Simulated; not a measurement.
**Pd(111) / 3 layers Zn(0001) / Pd(111): conductance against the plane-wave cutoff**

A convergence study of Pd(111) / 3 layers Zn(0001) / Pd(111) over the plane-wave cutoff.

Main program and level: unnamed code; plane-wave DFT, PBE, PAW files; ballistic transport by layer matching (Landauer), zero bias.

## 1. The starting structure

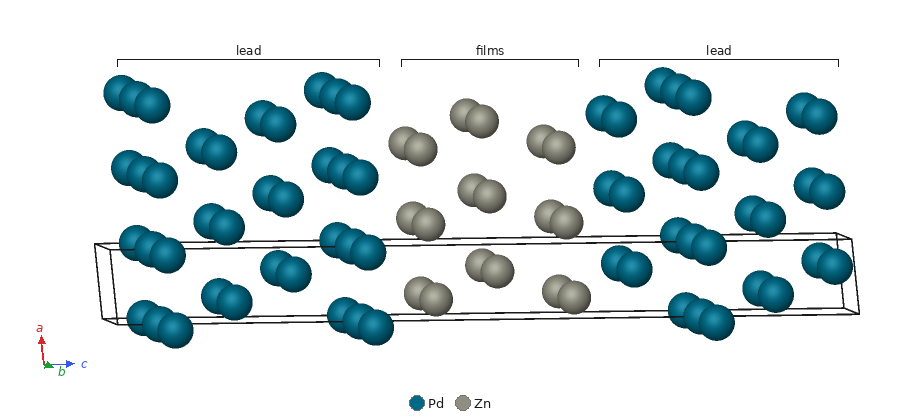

The starting structure, seen from the side, with the c axis across the page (palladium blue, zinc grey). 3×2×1 cells are drawn. Some periodic images of atoms are drawn too.

The cell holds 11 atoms: 8 Pd and 3 Zn. Its edges and angles: a = 2.751 Å, b = 2.751 Å, c = 24.931 Å, α = 90.0°, β = 90.0°, γ = 120.0°. It derives from Pd and Zn. Regions: lead, 8 atoms (8 Pd); films, 3 atoms (3 Zn). The structure is stacked along c, and the current runs across the ab planes.

Structure file:

```cif
data_structure
_symmetry_space_group_name_H-M 'P 1'
_symmetry_Int_Tables_number 1
_cell_length_a 2.7505
_cell_length_b 2.7505
_cell_length_c 24.9311
_cell_angle_alpha 90.000
_cell_angle_beta 90.000
_cell_angle_gamma 120.000
_cell_volume 163.34
loop_
_atom_site_label
_atom_site_type_symbol
_atom_site_fract_x
_atom_site_fract_y
_atom_site_fract_z
_atom_site_occupancy
Pd1 Pd 0.00000 0.00000 0.04504 1
Pd2 Pd 0.33333 0.66667 0.13512 1
Pd3 Pd 0.66667 0.33333 0.22520 1
Pd4 Pd 0.00000 0.00000 0.31528 1
Zn5 Zn 0.33333 0.66667 0.40688 1
Zn6 Zn 0.66667 0.33333 0.50000 1
Zn7 Zn 0.33333 0.66667 0.59312 1
Pd8 Pd 0.66667 0.33333 0.68472 1
Pd9 Pd 0.00000 0.00000 0.77480 1
Pd10 Pd 0.33333 0.66667 0.86488 1
Pd11 Pd 0.66667 0.33333 0.95496 1
```

## 2. Rung 1

This rung of a ladder sets the plane-wave cutoff to 150 eV, coarser than advised. Energies from -0.27 to 0.27 eV in steps of 0.036 eV cover the slope of the Fermi function at 300 K, so the program can form a conductance.

input.yaml reads:

```yaml
crystal:
  lattice:
    - [2.7505039575, 0.0, 0.0]
    - [-1.3752519787, 2.3820063004, 0.0]
    - [0.0, 0.0, 24.9310626917]
  atoms:
    - { symbol: Pd, position: [0.0, 0.0, 0.0450397383] }
    - { symbol: Pd, position: [0.3333333333, 0.6666666667, 0.1351192148] }
    - { symbol: Pd, position: [0.6666666667, 0.3333333333, 0.2251986914] }
    - { symbol: Pd, position: [0.0, 0.0, 0.3152781679] }
    - { symbol: Zn, position: [0.3333333333, 0.6666666667, 0.4068786041] }
    - { symbol: Zn, position: [0.6666666667, 0.3333333333, 0.5] }
    - { symbol: Zn, position: [0.3333333333, 0.6666666667, 0.5931213959] }
    - { symbol: Pd, position: [0.6666666667, 0.3333333333, 0.6847218321] }
    - { symbol: Pd, position: [0.0, 0.0, 0.7748013086] }
    - { symbol: Pd, position: [0.3333333333, 0.6666666667, 0.8648807852] }
    - { symbol: Pd, position: [0.6666666667, 0.3333333333, 0.9549602617] }
kpoints:
  mp_grid: { grid: [13, 13, 1] }
hamiltonian:
  xc: pbe
scf:
  occupations: { method: fermi_dirac, width: 0.1 }
output:
  transmission:
    leads: [[0, 1]]
    kmesh: [20, 20]
    e_range: [-0.27, 0.27]
    de: 0.036
basis:
  ecutwfc: 150
```

On the command line:

```sh
> dft run input.yaml --threads 4 --pin off --max-ram 8192MiB --backend cpu --events-out ev --progress --plain --runs-dir out
```

Numbers of over 12 decimals in the logs are rounded to 6 here.

The log of the run:

```text
Warning: basis.ecutwfc = 150 eV is below the records' recommended 420 eV, and the density's cutoff is lower with it unless basis.ecutrho_ratio is high enough to keep the records' density cutoff: compare with a run at a higher cutoff
Warning: basis.ecutrho_ratio 4 (ecutrho = 600 eV, dense FFT grid 12×12×100): the grid does not resolve the core-correction charge of Zn (measure 0.92 e/Å^2.5), Pd (0.08); warned from 0.08. The energy and each atom's force then go with where the atoms sit on the grid: [figures from the program's tests cut] If this deck is also warned that a cutoff or its ratio is below what is recommended, mend that before anything be [...]
Engine: dft, x86_64-unknown-linux-gnu
Pseudopotentials: kind: paw
Pseudopotential: Pd, paw, valence charge 18, recommended cutoff 420 eV (normal), Pd.paw
Pseudopotential: Zn, paw, valence charge 12, recommended cutoff 420 eV (normal), Zn.paw
Functional definition: PBE
  parameter kappa = 0.804
  parameter beta = 0.066725
  exchange = pbe_x(kappa = kappa, mu = beta*pi^2/3)
  correlation = pbe_c(beta = beta)
Crystal: 11 atoms, lattice volume = 163.341 Å³
Basis set: ecut = 150 eV, 691 PW (Γ)
Bands: 108, of which v1, the nominal top of the filled ones, is band 90 counted from 1 (89 counted from 0)
Symmetry: 6 space group operations
Space group: P3m1 (ITA 156), of the structure as read, at distance tolerance 5.5e-5 Å
k-points: 21 of 169 (time reversal used)
Non-local potential: Pd, projectors of the file, l = 0: 2, l = 1: 2, l = 2: 2, l = 3: 1
Non-local potential: Zn, projectors of the file, l = 0: 2, l = 1: 2, l = 2: 3, l = 3: 1
PAW form: soft (Blöchl's): semilocal exchange-correlation on the pseudo side does not see the compensation charge
PAW one-centre angular grid: Pd, 590 points (default); XC on 64 Gauss nodes
PAW one-centre angular grid: Zn, 590 points (default); XC on 64 Gauss nodes
Initial density: superposition of atomic densities (neutral atoms: chi_scale 0, normalization atom), corrected by the library's trained network
Initial wavefunctions: pseudopotential atomic-orbital guess
Functional: x = pbe(κ = 0.804, μ = 0.219515), c = pbe(β = 0.066725)
SCF iter   1: F=—  HF=-65329.478263 eV  |F-HF|=—  |Δ(HF+E_count)|=         —  Δρ=5.08e-1  dr2=6.36e2  ethr=1.77e-3  ⟨swp⟩=5.7  Hψ=7286  notcnv=0  defer=54
preconditioner: auto → LDOS  [metal: Δε(μ)=0.016 eV  Ē_g=9.566 eV  σ=0.100 eV  W_gap=0.04  n_scr=64 (ndim 8)  ℏωp=31.3 eV  f_vac=0.010  D(μ)=13.45/eV (n_scr^D=168)  β→1.0]
SCF iter   2: F=—  HF=-65269.657547 eV  |F-HF|=—  |Δ(HF+E_count)|=    5.98e1  Δρ=3.44e-1  dr2=2.21e2  ethr=1.77e-3  ⟨swp⟩=4.3  Hψ=6376  notcnv=0  defer=84
SCF iter   3: F=—  HF=-65187.129371 eV  |F-HF|=—  |Δ(HF+E_count)|=    8.25e1  Δρ=3.40e-2  dr2=1.50e0  ethr=1.77e-3  ⟨swp⟩=3.1  Hψ=6150  notcnv=0  defer=171
SCF iter   4: F=—  HF=-65187.020801 eV  |F-HF|=—  |Δ(HF+E_count)|=   1.09e-1  Δρ=1.30e-2  dr2=1.18e0  ethr=8.34e-4  ⟨swp⟩=2.5  Hψ=4091  notcnv=0  defer=156
SCF iter   5: F=—  HF=-65186.892827 eV  |F-HF|=—  |Δ(HF+E_count)|=   1.28e-1  Δρ=6.41e-3  dr2=2.44e-1  ethr=6.54e-4  ⟨swp⟩=2.2  Hψ=3208  notcnv=0  defer=156
SCF iter   6: F=—  HF=-65186.853341 eV  |F-HF|=—  |Δ(HF+E_count)|=   3.95e-2  Δρ=2.09e-3  dr2=2.01e-2  ethr=1.36e-4  ⟨swp⟩=2.0  Hψ=3389  notcnv=0  defer=156
SCF iter   7: F=—  HF=-65186.850291 eV  |F-HF|=—  |Δ(HF+E_count)|=   3.05e-3  Δρ=2.88e-4  dr2=1.31e-3  ethr=1.12e-5  ⟨swp⟩=2.0  Hψ=2975  notcnv=0  defer=156
SCF iter   8: F=—  HF=-65186.850256 eV  |F-HF|=—  |Δ(HF+E_count)|=   3.53e-5  Δρ=1.02e-4  dr2=1.41e-4  ethr=7.28e-7  ⟨swp⟩=1.0  Hψ=2112  notcnv=0  defer=156
SCF iter   9: F=—  HF=-65186.850248 eV  |F-HF|=—  |Δ(HF+E_count)|=   8.46e-6  Δρ=2.96e-5  dr2=1.11e-5  ethr=7.85e-8  ⟨swp⟩=1.0  Hψ=2112  notcnv=0  defer=156
SCF iter  10: F=—  HF=-65186.850253 eV  |F-HF|=—  |Δ(HF+E_count)|=   5.12e-6  Δρ=1.38e-5  dr2=1.50e-6  ethr=6.14e-9  ⟨swp⟩=1.0  Hψ=2225  notcnv=0  defer=156
SCF iter  11: F=—  HF=-65186.850253 eV  |F-HF|=—  |Δ(HF+E_count)|=   5.43e-8  Δρ=2.97e-6  dr2=1.27e-7  ethr=8.33e-10  ⟨swp⟩=1.2  Hψ=2117  notcnv=0  defer=156
SCF iter  12: F=-65186.850253 eV  HF=-65186.850253 eV  |F-HF|=9.53e-9  |Δ(HF+E_count)|=   8.60e-9  Δρ=1.55e-6  dr2=1.13e-8  ethr=5.56e-11  ⟨swp⟩=8.1  Hψ=5769  notcnv=0
SCF 1 converged in 12 iterations: F = -65186.850253 eV  dr2 = 1.13e-8
  greatest PAW one-centre occupation: 1.149 electrons in one spin orbital (limit 2), on the Pd atom at site 3 (counted from 0), in its partial waves of l = 1
transmission: 146 of 1452 steps passed
transmission: 291 of 1452 steps passed
[...]
transmission: 1452 of 1452 steps passed
Second SCF, for the conductance: iteration 1, dr2 1.103e-1 eV
Second SCF, for the conductance: iteration 2, dr2 5.716e-3 eV
Second SCF, for the conductance: iteration 3, dr2 2.223e-3 eV
Second SCF, for the conductance: iteration 4, dr2 3.906e-5 eV
Second SCF, for the conductance: iteration 5, dr2 7.587e-6 eV
Second SCF, for the conductance: iteration 6, dr2 1.501e-6 eV
Second SCF, for the conductance: iteration 7, dr2 2.775e-7 eV
Second SCF, for the conductance: iteration 8, dr2 4.433e-8 eV
transmission: 146 of 1452 steps passed
transmission: 291 of 1452 steps passed
[...]
transmission: 1452 of 1452 steps passed
SCF converged after 12 iterations
Free energy (F): -65186.850253 eV
Harris-Foulkes:  -65186.850253 eV  (|F-HF|=9.53e-9)
Internal energy: -65186.580240 eV  (E = F + TS)
E sigma→0 (E₀):  -65186.715246 eV
Entropy (-TS):   -0.270013 eV (-24.547 meV/atom)
Fermi energy:    17.037869 eV
--- Per-component energies (eV) ---
  E_band       = -1783.355155
  E_kinetic    = 5263.869276
  E_local      = -29131.694917  (includes V_loc(G=0)·N_el)
  E_nonlocal   = 2884.971923
  E_hartree    = 12543.225763
  E_xc         = -1944.266734
  E_vxc        = -2087.292757  (∫ρ·V_xc dr)
  E_paw        = -35245.975676  (= ΣΔE_a)
  E_vpaw       = -3800.918116  (= ΣTr[D̂ρ^β])
  E_aug_tail   = 1.258289  (compensation charges beyond the density's cutoff)
  E_ewald      = -19557.968163
  E_smearing   = -0.270013  (= −TS)
  E_closure    = -0.000000  (closes the sum)
  Σ components = -65186.850253   (vs F -65186.850253, Δ=0.00e0)
--- Band table (eV; the first three rows and the last of 21) ---
  k-point 0: bands = [... 86 lower, 15.5020, 15.6172, 16.0312, 16.0312, 16.2374, 16.2374, 16.2825, 16.2825, ... 14 higher]
  k-point 1: bands = [... 86 lower, 15.4432, 15.4841, 15.9913, 16.0086, 16.0739, 16.1650, 16.2111, 16.4053, ... 14 higher]
  k-point 2: bands = [... 86 lower, 15.3503, 15.5495, 15.8961, 16.2014, 16.4364, 16.6016, 17.0564, 17.2226, ... 14 higher]
  k-point 20: bands = [... 86 lower, 16.6550, 16.6639, 17.6464, 17.8918, 18.2610, 19.5641, 20.0302, 20.3063, ... 14 higher]
--- Transmission ---
  basis      : 19 plane waves across, 33 finite elements along
  points     : 44, standing for a mesh of 20 x 20
  filling    : by a second SCF (8 iterations) under fermi_dirac of width 0.025852 eV on a mesh of 20 x 20 x 7, whose Fermi level is 17.033691 eV
  energies   : 16 from -0.270000 to 0.270000 eV about the Fermi level, 0.036000 eV apart; the leads are filled to 0.000000 eV, and channels, transmission and decay are at 0.018000 eV
  crystal 0  : Pd1, at the sites [0, 1], period 2.2458 Å, over 17.97 Å; its Hamiltonian steps by up to 1.6 meV
    offset         : up to 0.0000 Å between an atom of the period and one for which it stands
    filled         : the energies don't show the level at which it is neutral, so that its conductances can be far off (widen output.transmission.e_range or lay more layers, and without a second SCF fill by fermi_dirac at their temperature on more k-points)
    channels       : 5.875000e-1 a spin
    conductance    : 6.9476e14 S/m² at 300 K; may be off by some 0.0 % by where its bands' edges are placed, 8.1 % from the k-mesh
    slowest decay  : 0.3060 /Å at (0.4000, 0.0000)
  junction   : crystal 0 to crystal 0, 0.70 to 23.38 Å
    transmission   : 5.272947e-1 a spin
    conductance    : 6.2254e14 S/m² at 300 K (5.9863e14 on every other point, 6.2262e14 on every other energy)
    error estimate : 0.0 % from the energy spacing and 0.0 % from band edges of the leads and from resonances (wavevectors taken as independent; lower de), 5.8 % from the k-mesh, 0.0 % from the steps of its leads' Hamiltonians or their offsets (lay more layers)
    resistance     : 1.6693e-4 Ω µm² beyond half of each lead's own
```

It took 38 s on 4 threads of Intel Xeon Platinum 8488C (Sapphire Rapids), shared host; peak memory 1.3 GiB.

The run finished; it serves as a test, and its numbers are not taken as the result.

## 3. Rung 2

This rung of a ladder sets the plane-wave cutoff to 200 eV, coarser than advised.

input.yaml: that of step 2 with these lines changed.

```diff
@@ -30,2 +30,2 @@
 basis:
-  ecutwfc: 150
+  ecutwfc: 200
```

The log of the run:

```text
[...]
Crystal: 11 atoms, lattice volume = 163.341 Å³
Basis set: ecut = 200 eV, 1059 PW (Γ)
Bands: 108, of which v1, the nominal top of the filled ones, is band 90 counted from 1 (89 counted from 0)
Symmetry: 6 space group operations
[...]
k-points: 21 of 169 (time reversal used)
[...]
SCF iter   1: F=—  HF=-65638.037815 eV  |F-HF|=—  |Δ(HF+E_count)|=         —  Δρ=1.70e-1  dr2=5.62e1  ethr=1.77e-3  ⟨swp⟩=5.0  Hψ=6947  notcnv=0  defer=70
[...]
SCF iter  11: F=-65624.344098 eV  HF=-65624.344098 eV  |F-HF|=4.01e-8  |Δ(HF+E_count)|=   9.12e-9  Δρ=1.54e-6  dr2=4.27e-8  ethr=5.56e-11  ⟨swp⟩=7.8  Hψ=6103  notcnv=0
SCF 1 converged in 11 iterations: F = -65624.344098 eV  dr2 = 4.27e-8
[...]
transmission: 147 of 1452 steps passed
transmission: 291 of 1452 steps passed
[...]
transmission: 1452 of 1452 steps passed
Second SCF, for the conductance: iteration 1, dr2 6.720e-2 eV
Second SCF, for the conductance: iteration 2, dr2 2.721e-2 eV
Second SCF, for the conductance: iteration 3, dr2 1.507e-3 eV
Second SCF, for the conductance: iteration 4, dr2 4.686e-5 eV
Second SCF, for the conductance: iteration 5, dr2 9.825e-6 eV
Second SCF, for the conductance: iteration 6, dr2 3.553e-7 eV
Second SCF, for the conductance: iteration 7, dr2 2.903e-8 eV
transmission: 147 of 1452 steps passed
transmission: 291 of 1452 steps passed
[...]
transmission: 1452 of 1452 steps passed
SCF converged after 11 iterations
Free energy (F): -65624.344098 eV
[...]
Internal energy: -65623.875921 eV  (E = F + TS)
E sigma→0 (E₀):  -65624.110010 eV
Entropy (-TS):   -0.468176 eV (-42.561 meV/atom)
Fermi energy:    17.099561 eV
[...]
--- Band table (eV; the first three rows and the last of 21) ---
  k-point 0: bands = [... 86 lower, 16.1740, 16.1740, 16.3176, 16.3176, 16.6259, 16.6259, 17.0849, 17.0881, ... 14 higher]
  k-point 1: bands = [... 86 lower, 16.0891, 16.1279, 16.2344, 16.2803, 16.3392, 16.5797, 16.6109, 16.9866, ... 14 higher]
  k-point 2: bands = [... 86 lower, 15.9393, 16.0363, 16.1374, 16.3762, 16.4970, 16.7116, 16.9585, 17.1069, ... 14 higher]
  k-point 20: bands = [... 86 lower, 16.8106, 16.8182, 17.8123, 17.8285, 18.1811, 19.6152, 19.9120, 20.1507, ... 14 higher]
--- Transmission ---
  basis      : 31 plane waves across, 33 finite elements along
  points     : 44, standing for a mesh of 20 x 20
[...]
channels       : 4.675000e-1 a spin
[...]
slowest decay  : 0.1425 /Å at (0.3000, 0.1000)
  junction   : crystal 0 to crystal 0, 0.70 to 23.38 Å
    transmission   : 3.869686e-1 a spin
[...]
resistance     : 3.4853e-4 Ω µm² beyond half of each lead's own
```

Run time: 53 s. Hardware: 4 threads; peak memory 1.7 GiB.

The run finished; it serves as a test, and its numbers are not taken as the result.

## 4. Rung 3

This rung of a ladder sets the plane-wave cutoff to 250 eV, coarser than advised.

input.yaml: that of step 3 with these lines changed.

```diff
@@ -30,2 +30,2 @@
 basis:
-  ecutwfc: 200
+  ecutwfc: 250
```

The log of the run:

```text
[...]
Crystal: 11 atoms, lattice volume = 163.341 Å³
Basis set: ecut = 250 eV, 1517 PW (Γ)
Bands: 108, of which v1, the nominal top of the filled ones, is band 90 counted from 1 (89 counted from 0)
Symmetry: 6 space group operations
[...]
k-points: 21 of 169 (time reversal used)
[...]
SCF iter   1: F=—  HF=-65723.960898 eV  |F-HF|=—  |Δ(HF+E_count)|=         —  Δρ=4.55e-2  dr2=9.80e0  ethr=1.77e-3  ⟨swp⟩=5.2  Hψ=7544  notcnv=0  defer=81
[...]
SCF iter  11: F=-65722.999373 eV  HF=-65722.999373 eV  |F-HF|=2.68e-8  |Δ(HF+E_count)|=   2.31e-8  Δρ=1.43e-6  dr2=2.85e-8  ethr=5.56e-11  ⟨swp⟩=7.4  Hψ=6538  notcnv=0
SCF 1 converged in 11 iterations: F = -65722.999373 eV  dr2 = 2.85e-8
[...]
transmission: 172 of 1716 steps passed
transmission: 346 of 1716 steps passed
[...]
transmission: 1716 of 1716 steps passed
SCF converged after 11 iterations
Free energy (F): -65722.999373 eV
[...]
Internal energy: -65722.554711 eV  (E = F + TS)
E sigma→0 (E₀):  -65722.777042 eV
Entropy (-TS):   -0.444662 eV (-40.424 meV/atom)
Fermi energy:    17.380461 eV
[...]
--- Band table (eV; the first three rows and the last of 21) ---
  k-point 0: bands = [... 86 lower, 16.0938, 16.0938, 16.3354, 16.3354, 16.6574, 16.6574, 16.9010, 17.0240, ... 14 higher]
  k-point 1: bands = [... 86 lower, 16.1128, 16.2049, 16.2835, 16.3380, 16.3691, 16.6202, 16.6767, 17.0087, ... 14 higher]
  k-point 2: bands = [... 86 lower, 16.0332, 16.0677, 16.3004, 16.4919, 16.5960, 16.7455, 17.0471, 17.1703, ... 14 higher]
  k-point 20: bands = [... 86 lower, 17.1718, 17.3523, 18.0935, 18.1330, 18.4578, 19.8901, 20.1913, 20.4231, ... 14 higher]
--- Transmission ---
  basis      : 37 plane waves across, 39 finite elements along
  points     : 44, standing for a mesh of 20 x 20
  filling    : by the input's occupations and mesh, since the crystals that have channels conduct as metals do. If one of these is a semiconductor, that mesh has misplaced its level
[...]
filled         : 241.1 meV over the level at which it is neutral
    channels       : 7.525000e-1 a spin
[...]
slowest decay  : 0.0674 /Å at (0.4000, 0.0500)
  junction   : crystal 0 to crystal 0, 0.70 to 23.38 Å
    transmission   : 4.007733e-1 a spin
[...]
resistance     : 9.7819e-4 Ω µm² beyond half of each lead's own
```

Run time: 14 s. Hardware: 4 threads; peak memory 0.59 GiB; 46 s of CPU time.

The run finished; it serves as a test, and its numbers are not taken as the result.

## 5. Rung 4

This rung of a ladder sets the plane-wave cutoff to 300 eV, coarser than advised.

input.yaml: that of step 4 with these lines changed.

```diff
@@ -30,2 +30,2 @@
 basis:
-  ecutwfc: 250
+  ecutwfc: 300
```

The log of the run:

```text
[...]
Crystal: 11 atoms, lattice volume = 163.341 Å³
Basis set: ecut = 300 eV, 1883 PW (Γ)
Bands: 108, of which v1, the nominal top of the filled ones, is band 90 counted from 1 (89 counted from 0)
Symmetry: 6 space group operations
[...]
k-points: 21 of 169 (time reversal used)
[...]
SCF iter   1: F=—  HF=-65739.063428 eV  |F-HF|=—  |Δ(HF+E_count)|=         —  Δρ=1.47e-2  dr2=5.97e0  ethr=1.77e-3  ⟨swp⟩=5.2  Hψ=7946  notcnv=0  defer=97
[...]
SCF iter  11: F=-65739.001195 eV  HF=-65739.001195 eV  |F-HF|=2.20e-8  |Δ(HF+E_count)|=   2.79e-8  Δρ=2.26e-6  dr2=2.54e-8  ethr=5.56e-11  ⟨swp⟩=6.5  Hψ=6953  notcnv=0
SCF 1 converged in 11 iterations: F = -65739.001195 eV  dr2 = 2.54e-8
[...]
transmission: 163 of 1628 steps passed
transmission: 326 of 1628 steps passed
[...]
transmission: 1628 of 1628 steps passed
SCF converged after 11 iterations
Free energy (F): -65739.001195 eV
[...]
Internal energy: -65738.542178 eV  (E = F + TS)
E sigma→0 (E₀):  -65738.771687 eV
Entropy (-TS):   -0.459017 eV (-41.729 meV/atom)
Fermi energy:    17.389824 eV
[...]
--- Band table (eV; the first three rows and the last of 21) ---
  k-point 0: bands = [... 86 lower, 16.1800, 16.1800, 16.4363, 16.4363, 16.7631, 16.7631, 16.8590, 17.0702, ... 14 higher]
  k-point 1: bands = [... 86 lower, 16.1385, 16.2412, 16.3228, 16.3696, 16.4554, 16.7049, 16.7723, 17.0795, ... 14 higher]
  k-point 2: bands = [... 86 lower, 16.0938, 16.1106, 16.2959, 16.4923, 16.6627, 16.7917, 17.1003, 17.2117, ... 14 higher]
  k-point 20: bands = [... 86 lower, 17.1799, 17.3061, 18.1031, 18.1311, 18.4699, 19.8770, 20.1779, 20.3991, ... 14 higher]
--- Transmission ---
  basis      : 37 plane waves across, 37 finite elements along
  points     : 44, standing for a mesh of 20 x 20
[...]
filled         : 62.9 meV over the level at which it is neutral
    channels       : 1.232500e0 a spin
[...]
slowest decay  : 0.1869 /Å at (0.3500, 0.3000)
  junction   : crystal 0 to crystal 0, 0.70 to 23.38 Å
    transmission   : 4.434851e-1 a spin
[...]
resistance     : 1.1040e-3 Ω µm² beyond half of each lead's own
```

Run time: 26 s. Hardware: 4 threads; peak memory 0.64 GiB; 75 s of CPU time.

The run finished; it serves as a test, and its numbers are not taken as the result.

(Part 1 of 2 ends here.)

[Logs are printed without paths, hosts, clocks, repeated set-up lines and the standing remarks that a program may print on its own settings, such as how far it seeks lower states.]

[Hosts, paths, dates, database ids (printed as entryN), source tags and the programs' standing remarks are cut or masked in the printed files.]
